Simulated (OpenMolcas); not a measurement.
# triplet BHCl2: a chain of runs

Aim: the energy (UHF/STO-3G), then a single-point energy (CASSCF(2,2)/STO-3G), then the energy (CASPT2(2,2)/STO-3G), then the energy (SC-NEVPT2(2,2)/STO-3G), then a single-point energy (MRCI(2,2)/STO-3G) of triplet BHCl2. 

The results are computed with OpenMolcas 26.06.

3 further runs of the same task are left out: 1 that didn't finish, 2 set aside as unsound or not needed.

## 1. The molecule

The species is BHCl2 (4 atoms), meant as a triplet with charge 0. SMILES of the parent species: `ClBCl`. The shape is that of a GFN2-xTB optimisation. That shape belongs to the parent species and isn't relaxed for this state.

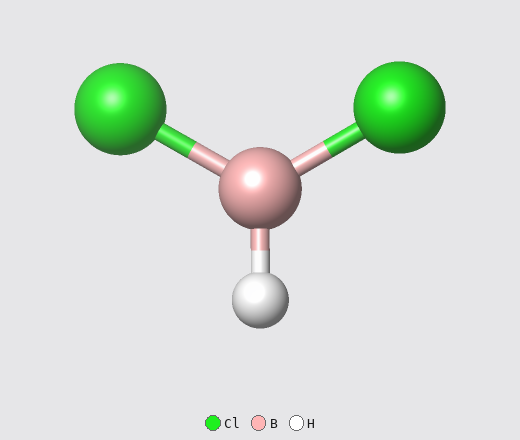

Viewed from a chosen angle; chlorine green, boron pink, hydrogen white.

## 2. The energy at UHF/STO-3G (run 1)

step1.input

```
* BCl2H Hartree-Fock
>>> EXPORT MOLCAS_PRINT=2
&GATEWAY
BasLib
$CurrDir
Coord
4
angstrom
Cl      -1.497150      -0.669100      -0.016060
B        0.010160       0.117640      -0.055190
Cl       1.368780      -0.598620       0.674810
H        0.118210       1.150080      -0.603560
Basis
STO-3G
Group
NoSym
&SEWARD
&SCF
UHF
Spin
3
Scramble
0.25
PrOrbitals
1 1
```

The basis set STO-3G is read from a file made from the Basis Set Exchange's data (not shown).

Started as:

```bash
$ export MOLCAS_MEM=1860
$ pymolcas step1.input > step1.log
```

Output (excerpt; [...] marks lines left out):

```text
--- Start Module: gateway ---
[...]
--- Stop Module: gateway /rc=_RC_ALL_IS_WELL_ ---
--- Start Module: seward ---
[...]
      Basis functions           24
--- Stop Module: seward /rc=_RC_ALL_IS_WELL_ ---
--- Start Module: scf ---
[...]
       Convergence after  36 Iterations
[...]
::    Total SCF energy                               -933.9274792306
[...]
      Total spin, S                                     1.0016139771
[...]
      Total electronic charge=   40.000000
      Total            charge=   -0.000000
[...]
      Dipole Moment (debye):
      Origin of the operator (angstrom)=   -0.0520   -0.5110    0.2662
                   X= -3.4769E+00               Y= -1.3975E-01               Z= -8.2882E-01           Total=  3.5771E+00
      Quadrupole Moment (debye*angstrom):
[...]
--- Stop Module: scf /rc=_RC_ALL_IS_WELL_ ---
[...]
```

It took 2.4 s on 1 thread of Arm Neoverse V1, shared host; peak memory 0.37 GiB.

## 3. A single-point energy at CASSCF(2,2)/STO-3G (run 2)

step2.inp

```
* BCl2H CASSCF
&GATEWAY
BasLib = $CurrDir
Coord
4
angstrom
Cl      -1.497150      -0.669100      -0.016060
B        0.010160       0.117640      -0.055190
Cl       1.368780      -0.598620       0.674810
H        0.118210       1.150080      -0.603560
Basis = STO-3G
Group = NoSym
&SEWARD
&RASSCF
FileOrb = $CurrDir/step1.UnaOrb
Spin = 3
Nactel = 2 0 0
Inactive = 19
Ras2 = 2
OrbListing = Nothing
```

The basis set STO-3G is read from a file made from the Basis Set Exchange's data (not shown).

Started as:

```bash
$ export MOLCAS_MEM=1860
$ pymolcas step2.inp > step2.log
```

Output (excerpt; [...] marks lines left out):

```text
--- Start Module: gateway ---
[...]
--- Stop Module: gateway /rc=_RC_ALL_IS_WELL_ ---
--- Start Module: seward ---
[...]
      Basis functions           24
--- Stop Module: seward /rc=_RC_ALL_IS_WELL_ ---
--- Start Module: rasscf ---
[...]
      Number of active orbitals                  2
[...]
      Spin quantum number                      1.0
[...]
      Active orbitals                            2
[...]
      Number of CSFs                             1
[...]
      Number of root(s) required                 1
[...]
      Convergence after 17 iterations
[...]
      printout of CI-coefficients larger than  0.05 for root  1
      energy=    -933.925703
      conf/sym  11     Coeff  Weight
             1  uu   1.00000 1.00000
      Natural orbitals and occupation numbers for root  1
      sym 1:   1.000000   1.000000
      ************************************************************************************************************************
      *                                                    Final results                                                     *
[...]
::    RASSCF root number  1 Total energy:   -933.92570287
[...]
      Total electronic charge=   40.000000
      Total            charge=   -0.000000
[...]
      Dipole Moment (debye):
      Origin of the operator (angstrom)=   -0.0520   -0.5110    0.2662
                   X= -3.4717E+00               Y= -1.4901E-01               Z= -8.2365E-01           Total=  3.5711E+00
      Quadrupole Moment (debye*angstrom):
[...]
--- Stop Module: rasscf /rc=_RC_ALL_IS_WELL_ ---
[...]
```

Run time: 2 s. Hardware: 1 thread of Arm Neoverse V1, shared host; peak memory 0.37 GiB.

## 4. A single-point energy at CASPT2(2,2)/STO-3G (run 3)

step3.input

```
&GATEWAY
  BasLib = $CurrDir
  Coord
  4
  angstrom
  Cl      -1.497150      -0.669100      -0.016060
  B        0.010160       0.117640      -0.055190
  Cl       1.368780      -0.598620       0.674810
  H        0.118210       1.150080      -0.603560
  Basis = STO-3G
  Group = NoSym

&SEWARD

&RASSCF
  FileOrb = $CurrDir/step2.RasOrb
  Spin = 3
  Nactel = 2 0 0
  Inactive = 19
  Ras2 = 2
  OrbListing = Nothing

&CASPT2
  Imaginary = 0.1
  Frozen = 11
```

The basis set STO-3G is read from a file made from the Basis Set Exchange's data (not shown).

Started as:

```bash
$ export MOLCAS_MEM=1860
$ pymolcas step3.input > step3.log
```

Output (excerpt; [...] marks lines left out):

```text
--- Start Module: gateway ---
[...]
--- Stop Module: gateway /rc=_RC_ALL_IS_WELL_ ---
[...]
      Basis functions           24
[...]
--- Start Module: rasscf ---
[...]
      Number of active orbitals                  2
[...]
      Spin quantum number                      1.0
[...]
      Active orbitals                            2
[...]
      Number of CSFs                             1
[...]
      Number of root(s) required                 1
[...]
      Convergence after  4 iterations
[...]
      printout of CI-coefficients larger than  0.05 for root  1
      energy=    -933.925703
      conf/sym  11     Coeff  Weight
             1  uu   1.00000 1.00000
      Natural orbitals and occupation numbers for root  1
      sym 1:   1.000000   1.000000
      ************************************************************************************************************************
      *                                                    Final results                                                     *
[...]
::    RASSCF root number  1 Total energy:   -933.92570287
[...]
      Total electronic charge=   40.000000
      Total            charge=   -0.000000
[...]
      Dipole Moment (debye):
      Origin of the operator (angstrom)=   -0.0520   -0.5110    0.2662
                   X= -3.4717E+00               Y= -1.4895E-01               Z= -8.2369E-01           Total=  3.5712E+00
      Quadrupole Moment (debye*angstrom):
[...]
--- Stop Module: rasscf /rc=_RC_ALL_IS_WELL_ ---
--- Start Module: caspt2 ---
[...]
 ###    WARNING: User changed nr of frozen orbitals.                         ###
 ###############################################################################
[...]
      E2 (Variational):          -0.0416402556
      Total energy:            -933.9673431264
[...]
      Reference weight:           0.97932
[...]
::    CASPT2 Root  1     Total energy:   -933.96734313
[...]
--- Stop Module: caspt2 /rc=_RC_ALL_IS_WELL_ ---
[...]
```

It took 1.8 s on 1 thread of Arm Neoverse V1, shared host; peak memory 0.37 GiB.

(Part 1 of 2 ends here.)
